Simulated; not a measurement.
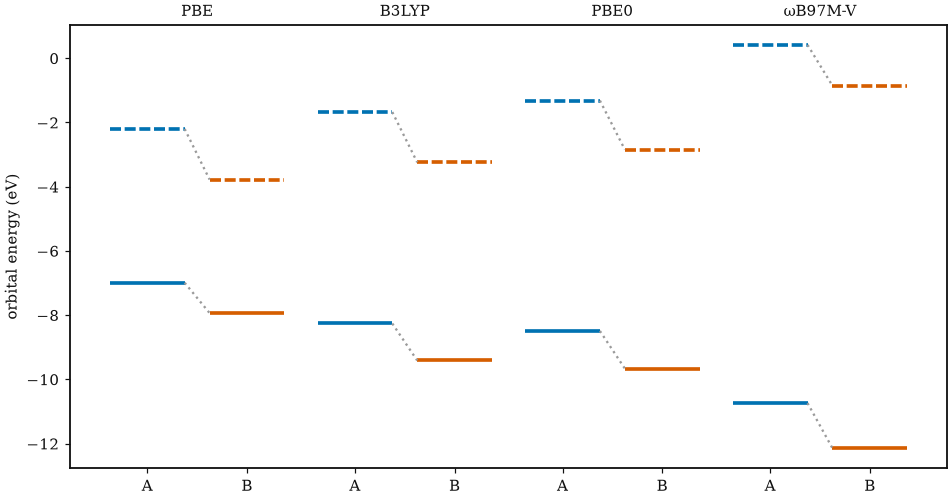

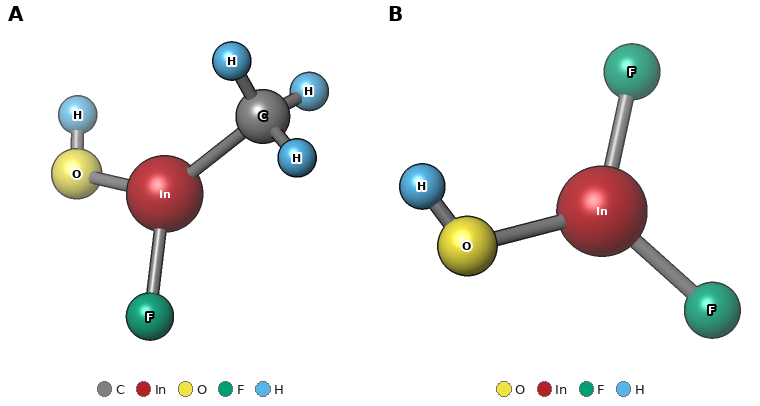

One change: A, CH₄FInO (SMILES [CH3][In]([OH])[F]), becomes B, InHOF₂ (SMILES [OH][In]([F])[F]). CH₃ on In is replaced by F. HOMO (solid) and LUMO (dashed) computed in def2-TZVPP at PBE0-D4/def2-TZVP geometries, both minima by their frequencies, gas phase. Empty levels above zero depend strongly on the basis.

> What does the change do to HOMO and LUMO?

PBE: the HOMO falls by 0.94 eV, the LUMO falls by 1.58 eV, and the separation goes from 4.79 to 4.16 eV. B3LYP: the HOMO falls by 1.15 eV, the LUMO falls by 1.57 eV, and the separation goes from 6.59 to 6.17 eV. PBE0: the HOMO falls by 1.17 eV, the LUMO falls by 1.53 eV, and the separation goes from 7.18 to 6.82 eV. ωB97M-V: the HOMO falls by 1.41 eV, the LUMO falls by 1.27 eV, and the separation goes from 11.16 to 11.29 eV.

> Do the functionals agree on the effect?

They agree on the direction for both levels; the HOMO shift lies between −1.41 and −0.94 eV and the LUMO shift between −1.58 and −1.27 eV, while the separations themselves differ by up to 7.1 eV between functionals.

Known limits of this run: core potentials past krypton; spin-orbit coupling is left out, and with In it can shift these values.
